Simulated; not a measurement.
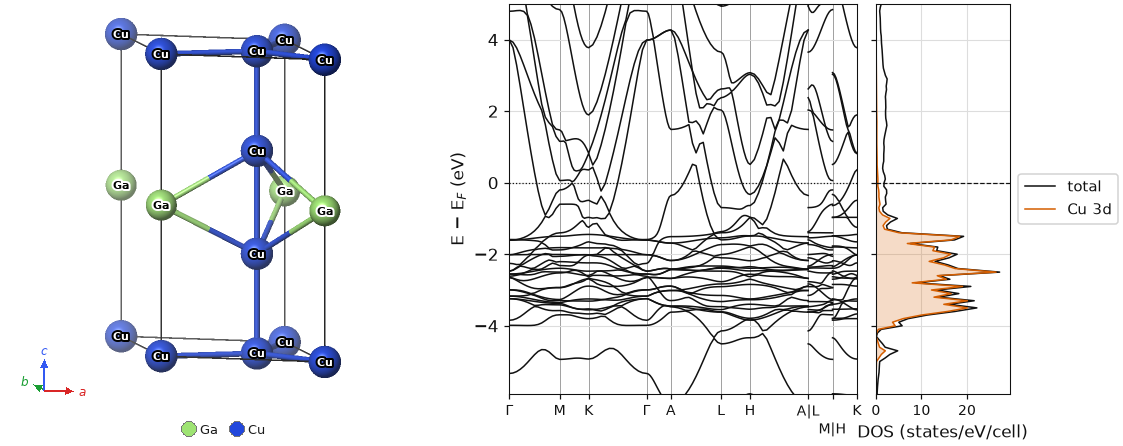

Band structure and density of states, beside the structure. Energies are counted from the Fermi level. The partial curves are projected on Löwdin-orthogonalised atomic shells; they sum to less than the total at higher energies, where shells without a projector contribute.

Structure: GaCu₄, space group P-6m2 (No. 187), 5 atoms in the cell; a = 3.90 Å, b = 3.90 Å, c = 6.96 Å, α = 90.00°, β = 90.00°, γ = 120.00°.

DFT PBE, scalar-relativistic, plane waves, PAW, no spin polarisation, 12×12×6 k mesh, 420 eV cutoff.

Q: Metal, semiconductor or insulator?

A: A metal: 3 bands cross the Fermi level along this path.

Q: Where is the centre of the Cu 3d band?

A: Over the range shown, the centre of the Cu 3d weight lies 2.5 eV below the Fermi level, and the shell is essentially full.

Q: What is the density of states at the Fermi level?

A: The density of states at the Fermi level is about 2 per eV and cell (mean within 0.25 eV), or 0.4 per atom.

Q: Which levels at K lie nearest to the Fermi level?

A: At K the nearest levels lie 0.49 eV below and 0.36 eV above the Fermi level.

The structure is an invented one, so it need not be a known or stable phase.

Run time: the PBE single point behind this (5 atoms in its input) needed 3.2 min of wall time on one thread of Intel Xeon at 2.7 GHz, with a peak memory of 0.73 GiB. The command was `dft run input.yaml --threads 1 --pin off --max-ram 2560MiB --backend cpu --events-out ev --progress --plain --runs-dir out`. The host was shared with other jobs. The program was a development build.
